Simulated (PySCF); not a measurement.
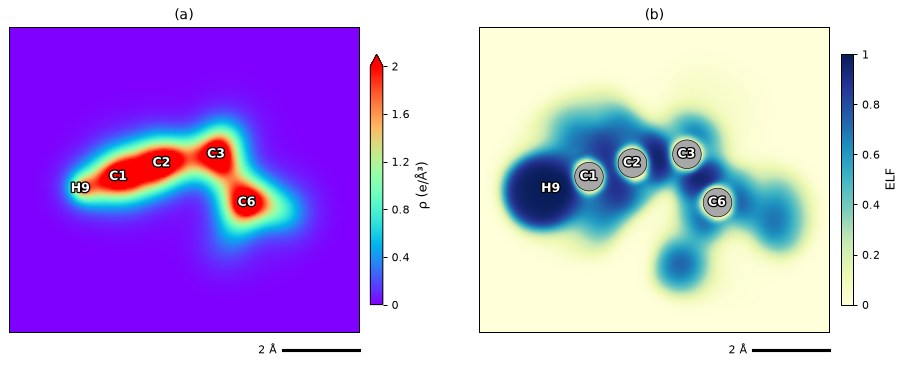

Figure 1: C$_{5}$H$_{4}$N$_{2}$O (charge −1, doublet). (a) electron density; (b) electron localisation function on the plane of atoms C2, C3 and C6. Grey discs cover the atomic cores in the ELF map.

Geometry: GFN2-xTB.

Method: UKS B3LYP, pcH-1 on C H N O, non-relativistic, mean-field spin-orbit, GIAO (PySCF 2.14.0, density-fitted response routines).

Input

```
{"job": {"kind": "epr", "basis": "pcH-1"}, "charge": -1, "multiplicity": 2}
C      1.194692     1.692383     1.401466
C      1.064244     0.976247     0.442541
C      0.690724     0.045011    -0.613729
C      0.951112    -1.344102    -0.268669
N      0.883262    -2.502755    -0.087300
C     -0.794019     0.004854    -0.868995
N     -1.601922    -0.188091     0.299758
O     -1.305027     0.069907    -2.020773
H      1.308447     2.345188     2.217177
H      1.208033     0.293167    -1.548418
H     -2.476152    -0.631207     0.032505
H     -1.122197    -0.761288     0.988408
```

Run with:

```sh
OMP_NUM_THREADS=1 python probes_run.py task.json out
```

Q: Read the bonding off the picture.

A: The plane passes through C and H nuclei. C–C (1.20 Å): ρ at the midpoint is about 2.7 e/Å³; the ELF peaks at about 0.85 between the atoms: a multiple bond. C–H (1.05 Å): ρ is about 2.1 e/Å³ halfway; the ELF climbs to about 1 towards the hydrogen, as it does in any bond to H (a covalent bond by its length).

The PySCF run behind this (12 atoms in its input) needed 52 s of wall time on one thread of Arm Neoverse V1, with a peak memory of 0.89 GiB. The host was shared with other jobs, which can slow a run.
